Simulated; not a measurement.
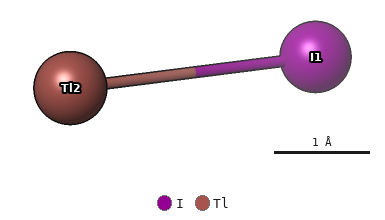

The starting structure (ball-and-stick view, seen at a tilt; atoms are numbered from 1 in the order of the input). Sticks mark near contacts.

## Run report: TlI, geometry relaxation

TlI (thallium iodide), SMILES [I][Tl], computed with wB97M-V/def2-TZVPD, RKS, core potentials def2-TZVPD.

The geometry comes from this level: PBE0-D4/def2-TZVP. Figures and captions count atoms from 1; the log counts them from 0 in places.

### Input
```yaml
crystal:
  periodic: [false, false, false]
  atoms:
    - symbol: I
      position_ang: [-0.000000, -0.000000, -0.008400]
    - symbol: Tl
      position_ang: [0.000000, 0.000000, 2.832460]
basis:
  gaussian:
    orbitals: def2-TZVPD
hamiltonian:
  xc: {name: wB97M-V}
relax:
  f_tol: 0.002
output: {orbitals: {seedname: orbitals}}
```

Launched with:
```bash
dft run job.yaml --threads 1 --pin off --max-ram 3480MiB --events-out events.jsonl --progress --plain --runs-dir runs
```

### The program's output
```
The last accepted step is kept in runs//last_step.txt (removed where the run ends without a failure and the disk answers)
Functional definition: wB97M-V
  name "wB97M-V"
  parameter omega = 0.3/bohr
  parameter cx = 0.15
  parameter cx01 = 1.007
  parameter cx10 = 0.259
  parameter css00 = 0.443
  parameter css04 = -1.437
  parameter css10 = -4.535
  parameter css20 = -3.390
  parameter css43 = 4.278
  parameter cos00 = 1.000
  parameter cos10 = 1.358
  parameter cos20 = 2.924
  parameter cos21 = -8.812
  parameter cos60 = -1.390
  parameter cos61 = 9.142
  parameter b = 6.0
  parameter c = 0.01
  gx(w, u) = 1 - cx + cx01*u + cx10*w
  gss(w, u) = css00 + css04*u^4 + css10*w + css20*w^2 + css43*w^4*u^3
  gos(w, u) = cos00 + cos10*w + (cos20 + cos21*u)*w^2 + (cos60 + cos61*u)*w^6
  exchange = spin_sum(e_x_unif_sr(omega)*gx(b97_w, b97_u_x)) + cx*exact_x_sr(omega) + exact_x_lr(omega)
  correlation = spin_sum(e_c_pw_mod_same_spin*gss(b97_w, b97_u_same))
      + integral(e_c_pw_mod_opposite_spin*gos(b97_w_opposite, b97_u_opposite)) + vv10(b, c)
916 factors; their error is unknown
276 factors; integrals over basis functions are off by at most 1.5e-5 eV
mean field evaluation 1: about -12794.0531 eV, gradient 1.3e1 eV
mean field evaluation 2: about -12794.5741 eV, gradient 1.3e1 eV
mean field evaluation 4: about -12794.9423 eV, gradient 3.9e-1 eV
mean field evaluation 8: about -12795.1124 eV, gradient 3.8e-1 eV
mean field evaluation 16: about -12795.1126 eV, gradient 1.9e-5 eV
mean field -12795.11256738 eV, -470.2117140125 hartree, gradient 1.9e-5 eV, S^2 0.000000; 0 other end points of the search recorded, 0 dependent functions left out
the calculation of the forces begins
reference -12795.11263014 eV, -470.2117163188 hartree; 23, 23 occupied and 92, 92 virtual orbitals, 916 factors
relax step   1: F+E_penalty+E_count = -12795.11256738 eV  Δ(F+E_penalty+E_count) = +0.000e0 eV  max|allowed force component| = 5.298e-2 eV/Å  Δτ_max = 0.0000 Å  (31 SCF iters, accepted)
these checks for a lower state are left out or cut short: starts, cluster_reference, orbital_swaps, neighbouring_geometries, increment
916 factors; their error is unknown
276 factors; integrals over basis functions are off by at most 1.5e-5 eV
mean field -12795.11279055 eV, -470.2117222136 hartree, gradient 2.0e-5 eV, S^2 0.000000; 0 other end points of the search recorded, 0 dependent functions left out
the calculation of the forces begins
reference -12795.11285319 eV, -470.2117245156 hartree; 23, 23 occupied and 92, 92 virtual orbitals, 916 factors
relax step   2: F+E_penalty+E_count = -12795.11279055 eV  Δ(F+E_penalty+E_count) = -2.232e-4 eV  max|allowed force component| = 4.424e-3 eV/Å  Δτ_max = 0.0039 Å  (37 SCF iters, accepted)
these checks for a lower state are left out or cut short: starts, cluster_reference, orbital_swaps, neighbouring_geometries, increment
916 factors; their error is unknown
276 factors; integrals over basis functions are off by at most 1.5e-5 eV
mean field evaluation 32: about -12795.1128 eV, gradient 1.9e-5 eV
mean field -12795.11279209 eV, -470.2117222702 hartree, gradient 1.9e-5 eV, S^2 0.000000; 0 other end points of the search recorded, 0 dependent functions left out
the calculation of the forces begins
reference -12795.11285471 eV, -470.2117245717 hartree; 23, 23 occupied and 92, 92 virtual orbitals, 916 factors
relax step   3: F+E_penalty+E_count = -12795.11279209 eV  Δ(F+E_penalty+E_count) = -1.539e-6 eV  max|allowed force component| = 6.581e-5 eV/Å  Δτ_max = 0.0004 Å  (37 SCF iters, accepted)
```

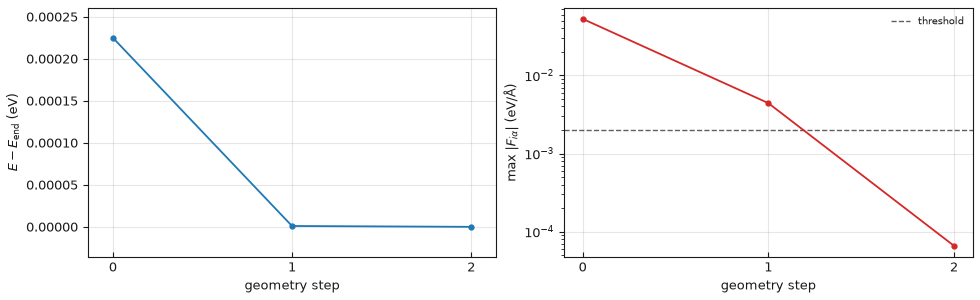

Progress of the relaxation, step by step (the first geometry is step 0 here and step 1 in the log). After 2 geometry steps the energy has fallen by next to nothing (0.0 eV). The largest force component goes from 0.053 to under 0.0001 eV/Å. The largest moves after the best rigid fit, 0.004 Å, are those of I1 and Tl2. By element the largest moves are Tl 0.004 Å, I 0.004 Å. Among the contacts that change: I1–Tl2 2.841 → 2.832 Å. (Atoms are counted from 1 in the order of the input.)

```
916 factors; their error is unknown
276 factors; integrals over basis functions are off by at most 1.5e-5 eV
mean field -12795.11279209 eV, -470.2117222702 hartree, gradient 1.9e-5 eV, S^2 0.000000; 1 other end points of the search recorded, 0 dependent functions left out
the calculation of the forces begins
reference -12795.11285471 eV, -470.2117245717 hartree; 23, 23 occupied and 92, 92 virtual orbitals, 916 factors
Total energy: -12795.11285471 eV, -470.2117245717 hartree
Atom 0 at    -0.000000     0.000000    -0.004172 Å, force    -0.000000     0.000000    -0.000066 eV/Å
Atom 1 at     0.000000    -0.000000     2.828232 Å, force    -0.000000     0.000000     0.000066 eV/Å
Dipole moment:    -0.000000     0.000000     0.976352 e Å
```

### Trajectory as extended XYZ (Å, eV, eV/Å), 3 frames, from step=1 to step=3
```
2
Properties=species:S:1:pos:R:3:forces:R:3 step=1 energy=-12795.11257
I     0.0000    0.0000   -0.0084    0.0000   0.0000   0.0530
Tl    0.0000    0.0000    2.8325    0.0000   0.0000  -0.0530
2
Properties=species:S:1:pos:R:3:forces:R:3 step=2 energy=-12795.11279
I     0.0000    0.0000   -0.0045    0.0000   0.0000   0.0044
Tl    0.0000    0.0000    2.8286    0.0000   0.0000  -0.0044
2
Properties=species:S:1:pos:R:3:forces:R:3 step=3 energy=-12795.11279
I     0.0000    0.0000   -0.0042    0.0000   0.0000  -0.0001
Tl    0.0000    0.0000    2.8282    0.0000   0.0000   0.0001
```

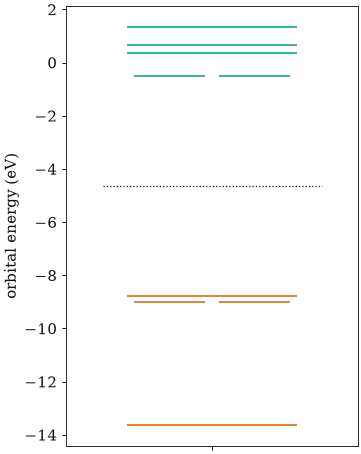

Orbital energies near the frontier; the dotted line parts filled from empty levels, and levels within 0.02 eV of each other stand side by side. Highest filled −8.77 eV, lowest empty −0.49 eV, 8.28 eV apart.

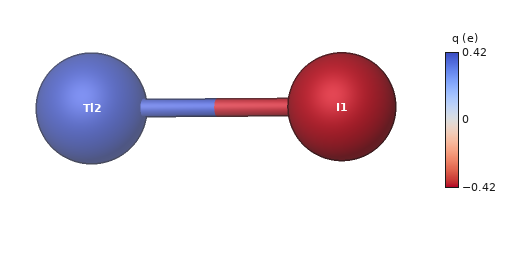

Mulliken charges, as the colour of each atom (ball-and-stick view, seen at a tilt; atoms are numbered from 1 in the order of the input). By element: I −0.40 and Tl +0.40 e.

### Results in brief

| quantity | value |
| --- | --- |
| outcome | converged |
| total energy | −470.211725 hartree |
| basis functions | 115 |
| largest force | 0.000 eV/Å |
| SCF solution under orbital rotations | stable |
| HOMO | −8.77 eV |
| LUMO | −0.49 eV |
| dipole moment | 4.69 D |
| hardware | 1 thread of Arm Neoverse V2, 24 GiB of memory available, shared host |
| wall time | 42 s |
| peak memory | 0.3 GiB |
